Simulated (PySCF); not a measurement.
Consider C₃H₁₅FGeO₂Si₃.

The calculation's input:

```
{"job": {"xc": "PBE0", "basis": "6-31G*", "kind": "nmr", "pop": true}, "charge": 0, "multiplicity": 1}
C     -0.498787    -2.674559     0.172751
Si    -0.171097    -1.050707     1.120272
Si     2.130394    -0.665395     1.187635
F      2.394191     0.433679     2.361083
Ge     2.875020     0.300180    -0.805470
O      1.832874    -0.561472    -1.965307
Si    -1.101945     0.796816     0.037486
C     -2.224505     1.953465     1.065829
C     -1.979735     0.466874    -1.629232
O      0.329893     1.571783    -0.243065
H     -0.055414    -3.529674     0.674250
H     -0.076574    -2.622588    -0.826657
H     -1.561755    -2.871684     0.071407
H     -0.719491    -1.253052     2.485972
H      3.103133    -1.688254     1.597240
H      2.842186     1.775204    -1.219313
H      4.300044    -0.085346    -1.277940
H      2.056782    -0.450931    -2.885208
H     -3.148190     1.455112     1.339929
H     -2.492418     2.858161     0.524671
H     -1.731861     2.256082     1.985094
H     -2.859131    -0.156188    -1.501192
H     -2.300665     1.384451    -2.118045
H     -1.308306    -0.048829    -2.309448
H      0.354420     2.431016    -0.658155
```

Launched as:

```sh
OMP_NUM_THREADS=1 python ens_run.py task.json out
```

Geometry: GFN2-xTB.

Level of theory: PBE0/6-31G*, SCF density, gas phase, non-relativistic in PySCF.

Q: Predict the electron density and electron localisation function between the atoms.

A: Ge–O (1.78 Å): ρ is about 0.95 e/Å³ halfway; the ELF peaks at about 0.85 in the valence shell of O, 0.6 Å from its nucleus, and is about 0.25 at the midpoint.
C–Si (1.91 Å): ρ is about 0.91 e/Å³ halfway; the ELF peaks at about 0.95 between the atoms, as expected for a covalent bond.

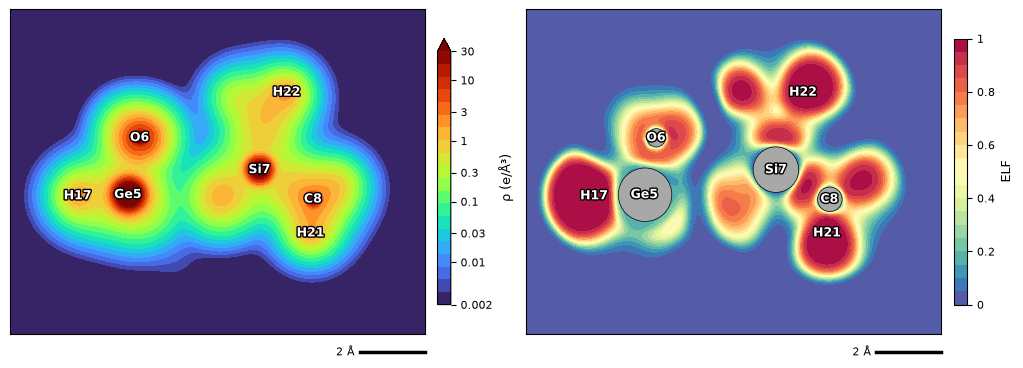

Computed electron density and electron localisation function on the plane of atoms O6, Ge5 and H17, in this order. Grey discs cover the atomic cores in the ELF map. 

The PBE0/6-31G* NMR shielding run behind this (25 atoms in its input) needed 79 s of wall time on one thread of Intel Xeon Platinum 8581C, with a peak memory of 1 GiB. The host was shared with other jobs.
